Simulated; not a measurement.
# Run report: K (charge +1.5), atomic calculation

K with charge +1.5 in the configuration [Ne] 3s2 3p5.5 (3p: 3 up, 2.5 down). Computed at this level: scalar-relativistic Kohn-Sham, r2SCAN, spin-polarised, spherical densities, finite nucleus (the in-house radial solver).

Input file:
```
Z 19
configuration [Ne] 3s2 3p3 3p2.5
relativity scalar-relativistic
functional r2scan,r2scan
spin polarised
nucleus finite rms 3.4349 fm
c 137.035999084
```

Energies in input and log are in hartree, lengths in bohr (the nuclear radius in fm).

Hardware: 1 CPU thread, shared host.

The program's output:
```
1s      1   1.0000        -130.59980071
2s      1   1.0000         -13.74541244
2p      1   3.0000         -10.97078123
3s      1   1.0000          -1.85499318
3p      1   3.0000          -1.20565316
1s      2   1.0000        -130.59318780
2s      2   1.0000         -13.74255877
2p      2   3.0000         -10.96412255
3s      2   1.0000          -1.82560028
3p      2   2.5000          -1.17805937
Etot -601.5938615353665
Ekin 605.2529814847278
Encl -1422.7827827575413
Eh 249.12503640775319
Exc -33.1890966703062
err 1.6106300904916054e-06
it 12
```

Orbitals:

```csv
orbital,occupation,energy (eV),⟨r⟩ (bohr),outer maximum (bohr)
1s up,1,−3553.8,0.08106,0.0530
1s down,1,−3553.6,0.08106,0.0530
2s up,1,−374.032,0.3862,0.318
2s down,1,−373.954,0.3862,0.318
2p up,3,−298.530,0.3499,0.263
2p down,3,−298.349,0.3499,0.263
3s up,1,−50.477,1.252,1.07
3s down,1,−49.677,1.256,1.07
3p up,3,−32.807,1.384,1.14
3p down,2.5,−32.057,1.391,1.15
```

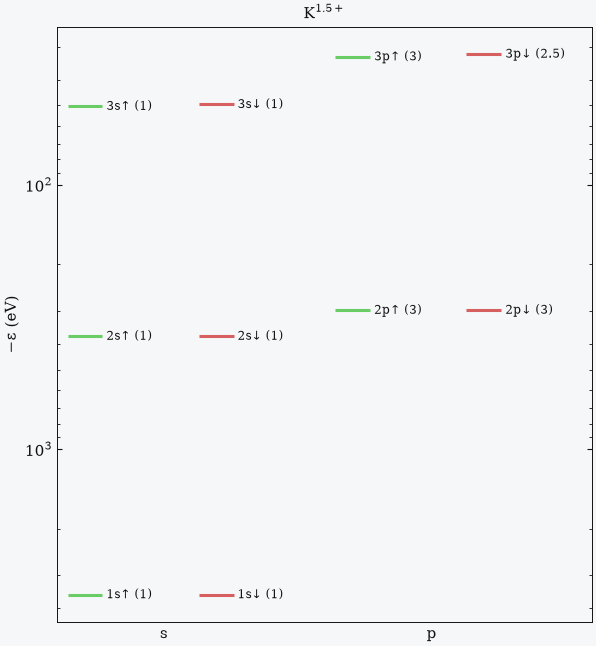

All occupied levels, on a logarithmic scale of binding energy, are drawn by angular momentum (occupations in brackets, up spins at the left of each column and down spins at the right). The highest occupied level is 3p down at −32.1 eV. The highest 4 occupied levels, from the top down, are 3p down (−32.1 eV), 3p up (−32.8 eV), 3s down (−49.7 eV), 3s up (−50.5 eV). The largest exchange splitting (down less up) among the shells drawn in both spins is that of 3s, 0.800 eV.

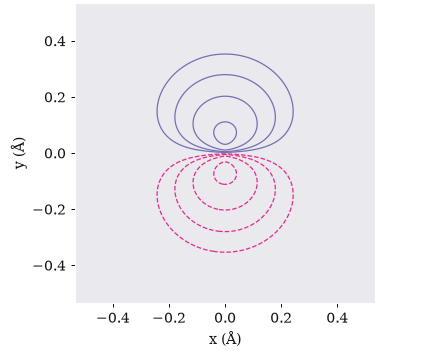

One occupied orbital of down spin is shown. In the xy plane through the nucleus, contours of ψ are drawn, solid for positive and dashed for negative values, each about twice the one before. (1 bohr = 0.529 Å.) The radial function comes from the spherical calculation and is multiplied by a real spherical harmonic; the overall sign is chosen so that the largest lobe of P(r) is positive; at the scalar-relativistic level it is the large component. It is 2p(y) of down spin. It has the nodal plane xz and no radial node. The maximum of P² lies at 0.263 bohr, ⟨r⟩ = 0.350 bohr, 90 % of the charge lies within 0.578 bohr, and the eigenvalue is −298.3 eV, with 3 electrons in the shell for this spin.

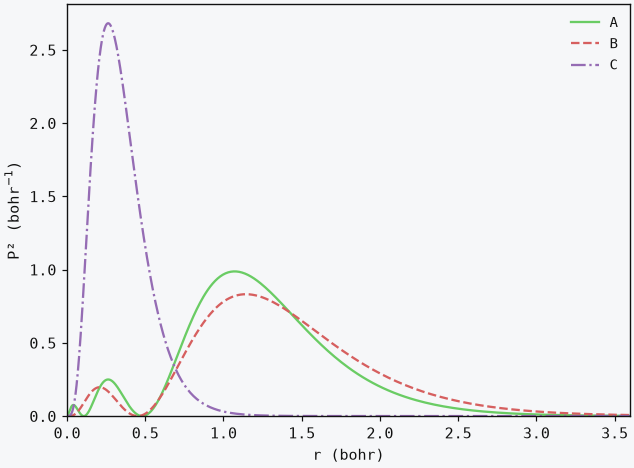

The radial probability densities P² of 3s up, 2p up and 3p up. A is 3s up; B is 3p up; C is 2p up. 2p up: outer maximum at 0.263 bohr, ⟨r⟩ = 0.350 bohr, 0 nodes, eigenvalue −298.5 eV; 3s up: outer maximum at 1.07 bohr, ⟨r⟩ = 1.25 bohr, 2 nodes, eigenvalue −50.5 eV; 3p up: outer maximum at 1.14 bohr, ⟨r⟩ = 1.38 bohr, 1 node, eigenvalue −32.8 eV.

Results in brief:

- outcome: converged
- total energy: −601.593862 hartree
- kinetic energy: 605.252981 hartree
- electron–nucleus energy: −1422.7828 hartree
- Hartree energy: 249.125036 hartree
- exchange–correlation energy: −33.189097 hartree
- radius at density 0.001 e/bohr³: 3.17 bohr
- SCF iterations: 12

Timing: the run behind this took 0.09 s of wall time on one thread (processor not recorded).
